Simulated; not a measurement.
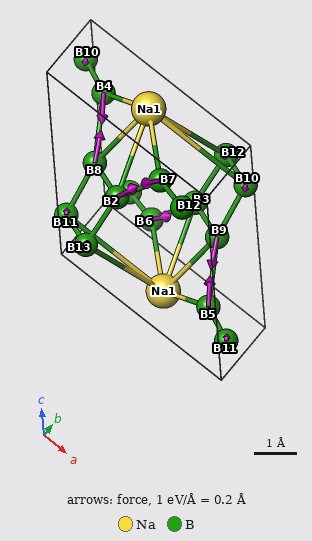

Starting geometry of solid NaB₁₂ (a generated structure, set up in I4/mmm) (coarse preliminary run) with the computed forces as purple arrows. The picture is a ball-and-stick view of the cell of the calculation, seen slightly off an axis.

These are results of an electronic-structure code, DFT PBE, scalar-relativistic, plane waves, PAW, not measurements. Settings: plane-wave cutoff 420 eV; k-point mesh 4 × 4 × 4; occupations gaussian; smearing width 0.1 eV; no spin polarisation; cell and atoms relaxed; force threshold 0.04 eV/Å; at most 70 steps.

> What follows when this structure is relaxed?

It isn't relaxed: the largest force vector, on B atoms, is 4.30 eV/Å. The atoms end up moving mostly along the starting forces (cosine between the two patterns 0.99). After 11 accepted moves (14 points after the start) the energy has fallen by 407 meV per atom. Largest force component: 4.3 eV/Å at the start, 0.0042 eV/Å at the end. Pressure: 46.55 GPa at the start and −0.01 GPa at the end. The line search rejected the trial step at point 8 of the run, counted from 0. The SCF was repeated twice at an unchanged geometry on a basis and grid sized afresh for the cell, which shifted the energy by 4.1 meV per atom at most. The largest moves relative to the cell, 0.12 Å, are those of 8 atoms (B2, B3, B4, B5 and others). B5 goes along [0 1 1]. Na stays in place. Cell: a = b = c 5.258 → 5.394 Å (+2.6 %), α 109.4° → 104.0°, β 109.4° → 104.0°, γ 109.6° → 121.0°. Volume +4.6 %. Near-neighbour distances that change, for instance: B2–B8 1.649 → 1.968 Å, B2–B11 2.135 → 2.453 Å, Na1–B10 3.199 → 2.898 Å, B2–B13 1.474 → 1.671 Å. Among the angles between lasting bonds that change: Na1–B2–B13 154.7° → 150.3°, B4–B10–B9 82.1° → 78.6°, Na1–B2–B7 66.4° → 69.0°. The space group stays I4/mmm (No. 139). Cost: 44 s on 1 thread of Arm Neoverse V2, on a shared host, peak memory 0.37 GiB.
